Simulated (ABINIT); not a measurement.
**Run report: Si$_{3}$C, single-point calculation**

System: Si$_{3}$C (P1, 4 atoms in the cell).
Method: Kohn-Sham DFT of a periodic cell, SCAN, unnamed-code NC PBE (ABINIT 10.8.3).

The structure was built on a prototype by a generator; it need not be a known phase. The run did not end well.

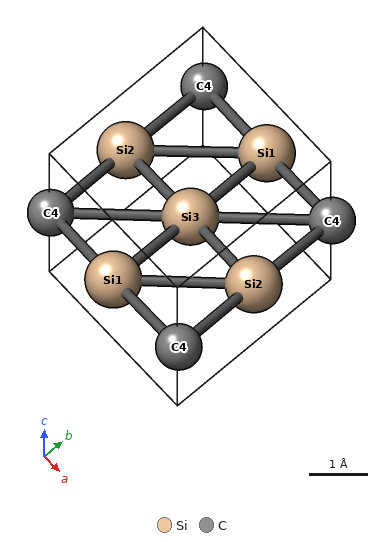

Fig. 1: The input geometry (ball-and-stick view of the cell of the calculation, seen at an oblique angle; atoms are numbered from 1 in the order of the input). An atom can appear more than once, as a periodic image.

**Outcome**

- outcome: stopped at the time limit
- space group (tolerance 0.01 Å): P1 (1)
- hardware: 1 thread of Intel Xeon (Sapphire Rapids), 64 GiB of memory available, shared host
- wall time: 15 min
- peak memory: 0.27 GiB

**What went wrong**

The run was cut off by its time limit, so the output is incomplete. Points of doubt noted for this run: meta gga on model core; meta gga on norm conserving file of another functional.

**Input file**
```
pp_dirpath "./"
pseudos "Si.upf, C.upf"

acell 9.2876259573 9.2876232496 4.5979115311
rprim
     1.0000000000     0.0000000000     0.0000000000
    -0.5000001458     0.8660253196     0.0000000000
     0.0000000000     0.0000000000     1.0000000000
ntypat 2
znucl 14 6
natom 4
typat 1 1 1 2
xred
     0.4989820000     0.0007970000     0.4995010000
    -0.0012870000     0.4982020000     0.4952180000
     0.5018600000     0.5015610000     0.4997630000
     0.0059880000     0.0042300000     0.5019460000
chkprim 0
chksymtnons 0
tolsym 1.0e-6

ecut 49.0

kptopt 1
ngkpt 4 4 8
nshiftk 1
shiftk 0.0 0.0 0.0

ixc -263267
usekden 1
nc_xccc_gspace 1
boxcutmin 3.0

nband 12
occopt 3
tsmear 0.05 eV

nstep 100
tolvrs 1.0e-9

iomode 3
prtwf 0
prtden 0
prteig 0
prtebands 0
enunit 2
```

Run as:
```bash
abinit run.abi > log 2>&1
```

**The program's output**
```
.Version 10.8.3 of ABINIT
 Symmetries : space group P1 (#  1); Bravais aP (primitive triclinic)
================================================================================
 Values of the parameters that define the memory need of the present run
     intxc =       0    ionmov =       0      iscf =       7    lmnmax =       6
     lnmax =       6     mgfft =      90  mpssoang =       3    mqgrid =    3001
     natom =       4  nloc_mem =       1    nspden =       1   nspinor =       1
    nsppol =       1      nsym =       1    n1xccc =    2501    ntypat =       2
    occopt =       3   xclevel =       2
       mpw =        5646          nfft =      364500          nkpt =          68
================================================================================
================================================================================

--------------------------------------------------------------------------------
------------- Echo of variables that govern the present computation ------------
--------------------------------------------------------------------------------
 -outvars: echo values of preprocessed input variables --------
            acell      9.2876259573E+00  9.2876232496E+00  4.5979115311E+00 Bohr
              amu      2.80855000E+01  1.20110000E+01
        boxcutmin      3.00000000E+00
          chkprim           0
      chksymtnons           0
             ecut      4.90000000E+01 Hartree
           enunit           2
                       outvar_i_n : Printing only first  50 k-points.
              ixc     -263267
                       outvar_i_n : Printing only first  50 k-points.
         kptrlatt        4    0    0      0    4    0      0    0    8
          kptrlen      3.67832922E+01
            natom           4
            nband          12
   nc_xccc_gspace           1
            ngfft          90      90      45
             nkpt          68
            nstep         100
             nsym           1
           ntypat           2
                       prtocc : prtvol=0, do not print more k-points.
           occopt           3
           prtden           0
        prtebands           0
           prteig           0
          prtkden           1
            prtwf           0
            rprim      1.0000000000E+00  0.0000000000E+00  0.0000000000E+00
                      -5.0000014580E-01  8.6602531960E-01  0.0000000000E+00
                       0.0000000000E+00  0.0000000000E+00  1.0000000000E+00
          spgroup           1
           tolsym      1.00000000E-06
           tolvrs      1.00000000E-09
           tsmear      1.83746611E-03 Hartree
            typat      1  1  1  2
          usekden           1
                       outvars : Printing only first  50 k-points.
           xangst      2.4504381841E+00  3.3923029776E-03  1.2153408773E+00
                      -1.2306069416E+00  2.1205170992E+00  1.2049198672E+00
                       1.2340055257E+00  2.1348141452E+00  1.2159783521E+00
                       1.9035020386E-02  1.8004318187E-02  1.2212898312E+00
            xcart      4.6306570565E+00  6.4105235638E-03  2.2966614077E+00
                      -2.3255100883E+00  4.0071965628E+00  2.2769685526E+00
                       2.3319324814E+00  4.0342140642E+00  2.2978660605E+00
                       3.5970975331E-02  3.4023230458E-02  2.3079033014E+00
             xred      4.9898200000E-01  7.9700000000E-04  4.9950100000E-01
                      -1.2870000000E-03  4.9820200000E-01  4.9521800000E-01
                       5.0186000000E-01  5.0156100000E-01  4.9976300000E-01
                       5.9880000000E-03  4.2300000000E-03  5.0194600000E-01
            znucl       14.00000    6.00000

================================================================================

 chkinp: Checking input parameters for consistency.

================================================================================
== DATASET  1 ==================================================================

--- !DatasetInfo
iteration_state: {dtset: 1, }
dimensions: {natom: 4, nkpt: 68, mband: 12, nsppol: 1, nspinor: 1, nspden: 1, mpw: 5646, }
cutoff_energies: {ecut:  49.0, pawecutdg:  -1.0, }
electrons: {nelect:   1.60000000E+01, charge:   0.00000000E+00, occopt:   3.00000000E+00, tsmear:   1.83746611E-03, }
meta: {optdriver: 0, ionmov: 0, optcell: 0, iscf: 7, paral_kgb: 0, }
...

 Real(R)+Recip(G) space primitive vectors, cartesian coordinates (Bohr,Bohr^-1):
 R(1)=  9.2876260  0.0000000  0.0000000  G(1)=  0.1076701  0.0621634  0.0000000
 R(2)= -4.6438130  8.0433169  0.0000000  G(2)=  0.0000000  0.1243268  0.0000000
 R(3)=  0.0000000  0.0000000  4.5979115  G(3)=  0.0000000  0.0000000  0.2174900
 Unit cell volume ucvol=  3.4347925E+02 bohr^3
 Angles (23,13,12)=  9.00000000E+01  9.00000000E+01  1.20000010E+02 degrees

 getcut: wavevector=  0.0000  0.0000  0.0000  ngfft=  90  90  45
         ecut(hartree)=     49.000   => boxcut(ratio)=   3.03689

 getcut : COMMENT -
  Note that boxcut > 2.2 ; recall that boxcut=Gcut(box)/Gcut(sphere) = 2
  is sufficient for exact treatment of convolution.
  Such a large boxcut is a waste : you could raise ecut
  e.g. ecut=  112.978002 Hartrees makes boxcut=2

--- Pseudopotential description ------------------------------------------------
- pspini: atom type   1  psp file is ./Si.upf
12 -101130 2 -1 1510                          pspcod,pspxc,lmax,lloc,mmax
     nproj     2     2     2

- pspini: atom type   2  psp file is ./C.upf
12 -101130 1 -1 1248                          pspcod,pspxc,lmax,lloc,mmax
     nproj     2     2     0

   1.85220246E+02                                ecore*ucvol(ha*bohr**3)
--------------------------------------------------------------------------------

================================================================================

--- !BeginCycle
iteration_state: {dtset: 1, }
solver: {iscf: 7, nstep: 100, nline: 4, wfoptalg: 0, }
tolerances: {tolvrs: 1.00E-09, }
...

     iter   Etot(hartree)      deltaE(h)  residm     vres2
 ETOT  1  -18.627101942353    -1.863E+01 6.735E-02 1.704E+03
 ETOT  2  -18.618911050722     8.191E-03 1.574E-02 2.162E+03
 ETOT  3  -18.643936846273    -2.503E-02 6.429E-02 1.052E+03
 ETOT  4  -18.668139878631    -2.420E-02 1.105E-03 5.854E+01
```
